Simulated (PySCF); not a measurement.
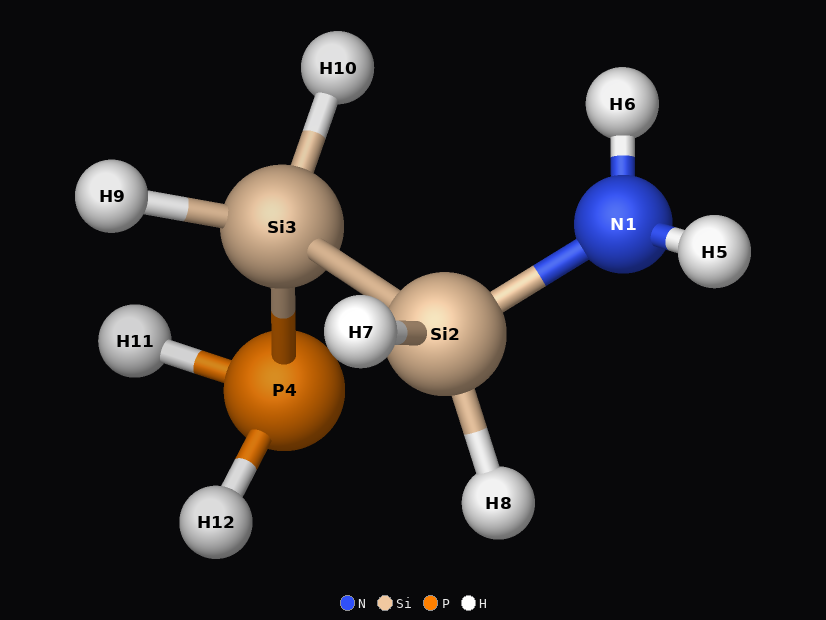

Geometry: an image of a reaction path computed with GFN2-xTB, not a minimum. Properties computed with B3LYP/pcJ-1 indirect spin-spin coupling, non-relativistic, gas phase (PySCF 2.14.0). Isotopes: 1H, 15N, 31P, 29Si.

Give the spin–spin coupling constants of these pairs, with the number of bonds between them: N1/H5, P4/H11, Si2/H9, Si2/H5, Si2/H10, Si3/H12, P4/H9, N1/H9, Si3/H5, Si3/H6.

```
    pair  bonds apart  J (Hz)
  N1, H5            1   −78.7
 P4, H11            1   188.9
 Si2, H9            2   −14.9
 Si2, H5            2    −1.1
Si2, H10            2    −5.3
Si3, H12            2     4.7
  P4, H9            2     5.5
  N1, H9            3    −3.5
 Si3, H5            3   −12.4
 Si3, H6            3    −1.8
```

Time and hardware: the B3LYP/pcJ-1 indirect spin-spin coupling run behind this (12 atoms in its input) needed 36 s (wall time) on one thread of Arm Neoverse V1, with a peak memory of 0.85 GiB. The host was shared with other jobs, which can slow a run.
